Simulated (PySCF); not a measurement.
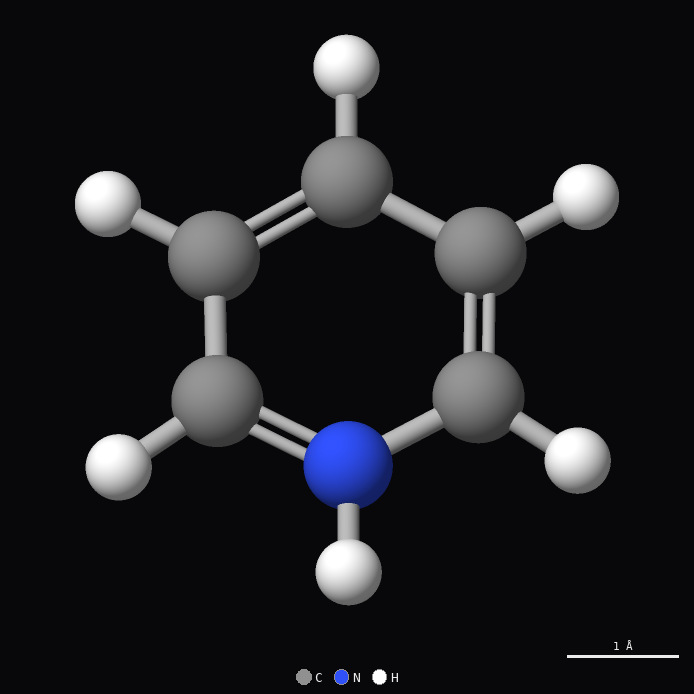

Double and triple bonds are drawn as two and three sticks.

State: charge +1, singlet.

Give the formula.

C5H6N(+), 12 atoms: 5 carbon, 6 hydrogen and 1 nitrogen.

How many bonds of each kind are drawn?

5 C–H, 4 C–C, 2 C–N, 1 N–H.

The parts below concern this one geometry. Atoms keep their numbers from picture to picture. The geometry was computed by an optimisation with PBE0-D3(BJ)/def2-SVP. No frequency run is at hand to confirm it as a minimum.

Shape

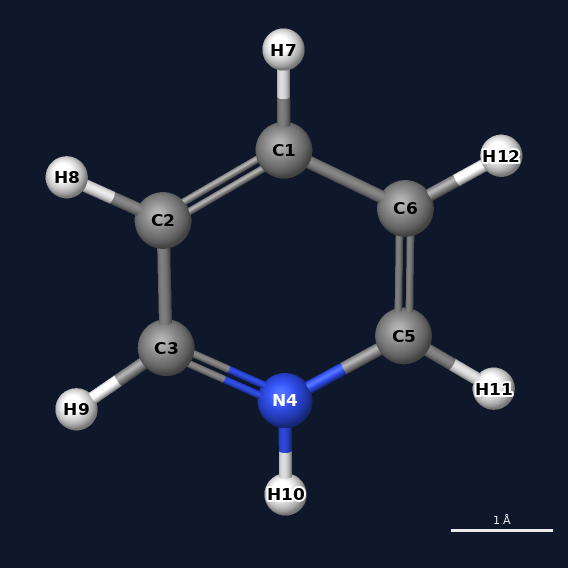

Atoms carry their numbers in the input. No frequency run is at hand to confirm it as a minimum.

Give these bond angles: C2–C1–C6, C2–C1–H7, C3–N4–C5, C3–N4–H10, C2–C3–N4, N4–C3–H9, C2–C3–H9, C1–C2–C3, C1–C2–H8, C3–C2–H8.

| angle | degrees |
| --- | --- |
| C2–C1–C6 | 120.0 |
| C2–C1–H7 | 120.0 |
| C3–N4–C5 | 123.4 |
| C3–N4–H10 | 118.3 |
| C2–C3–N4 | 119.4 |
| N4–C3–H9 | 117.0 |
| C2–C3–H9 | 123.7 |
| C1–C2–C3 | 119.0 |
| C1–C2–H8 | 121.5 |
| C3–C2–H8 | 119.5 |

Ring current

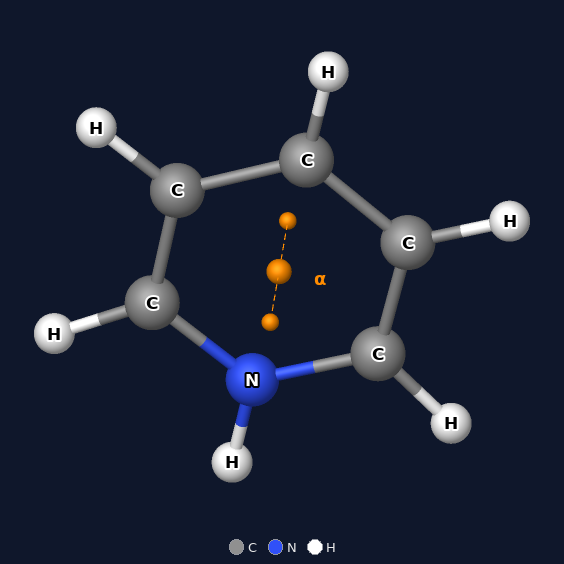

The small points mark where nucleus-independent chemical shifts (NICS) were computed: at the centre of each lettered ring and 1 Å above and below it. No frequency run is at hand to confirm it as a minimum. Level of theory: GIAO PBE0/pcSseg-1 NMR shielding, non-relativistic, IEF-PCM chloroform (PySCF 2.14.0).

Give NICS(0), NICS(1) and the out-of-plane component NICS(1)zz for each ring (means of the two sides).

| ring | members | NICS(0) | NICS(1) | NICS(1)zz |
| --- | --- | --- | --- | --- |
| α | C5N | −8.0 | −10.7 | −27.7 |

Values in ppm.

What do the values say about the ring currents?

Ring α: diatropic, as in an aromatic ring. NICS is one index among several.

Polarisability

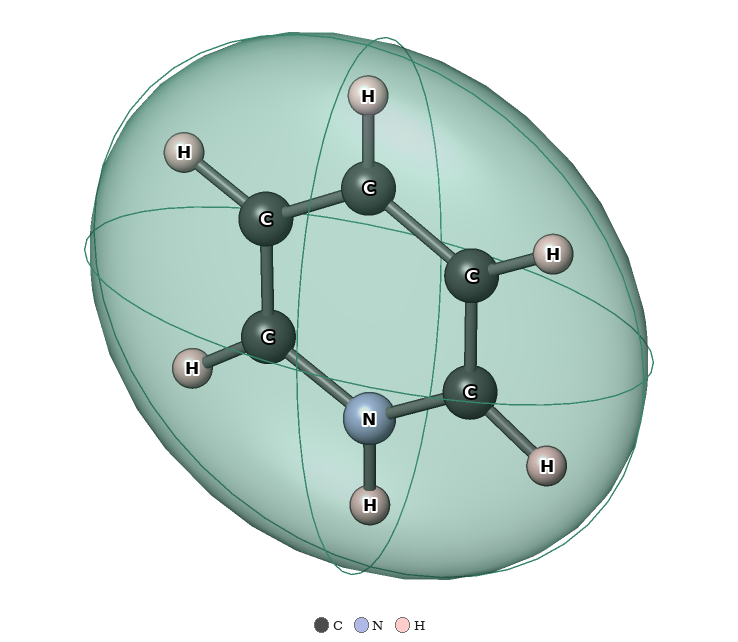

The ellipsoid shows the static dipole polarisability: its half-axes are proportional to the principal values. No frequency run is at hand to confirm it as a minimum. Level of theory: PBE0/def2-SVPD in dimethylsulfoxide (IEF-PCM) (PySCF 2.14.0).

How large and how anisotropic is the polarisability?

Principal values 45.1, 91.8, 96.4 bohr³; mean 77.8 bohr³ (11.52 Å³); anisotropy 49.2 bohr³, so the longest axis is 2.14 times the shortest.

NMR shielding

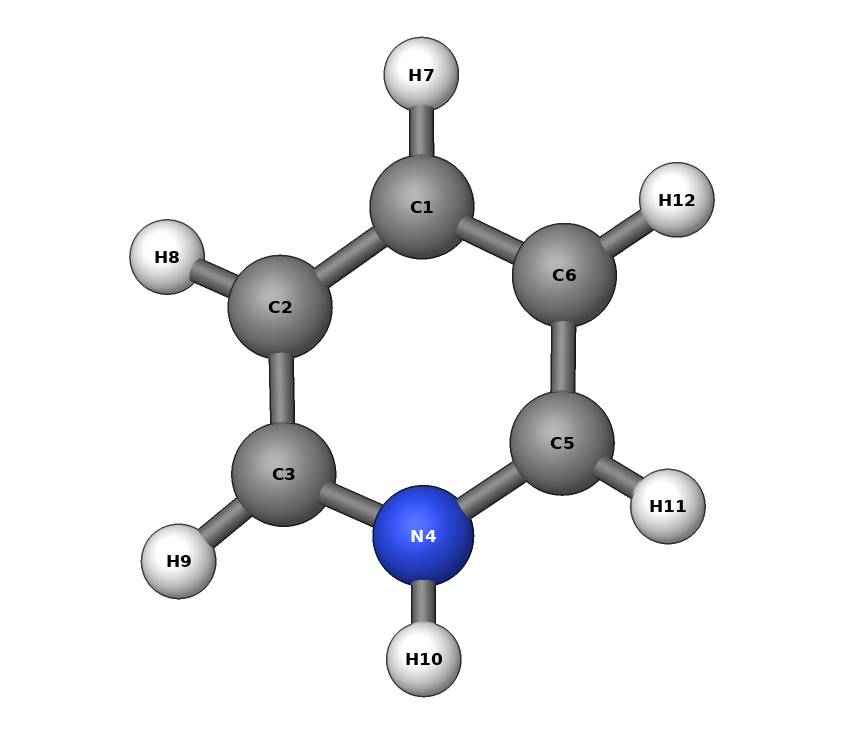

No frequency run is at hand to confirm it as a minimum. Level of theory: GIAO PBE0/pcSseg-1 NMR shielding, non-relativistic, IEF-PCM chloroform (PySCF 2.14.0). Principal shieldings σ11 ≤ σ22 ≤ σ33, span Ω = σ33 − σ11, skew κ = 3(σiso − σ22)/Ω.

Give the shielding tensors of the N atoms.

```tsv
atom	σ11	σ22	σ33	σiso	Ω	κ
N4	−109.6	27.0	223.1	46.8	332.6	0.18
```

Shieldings and span in ppm.

Wall times with 12 atoms in the input: PBE0/pcSseg-1 NMR shielding, 10 s; TDDFT PBE0/def2-SVPD, 14 s; PBE0-D3(BJ)/def2-SVP geometry optimisation, 49 s. They ran on one thread of Arm Neoverse V1. The times give a sense of scale, and aren't a controlled comparison. The hosts were shared with other jobs, which can slow a run.
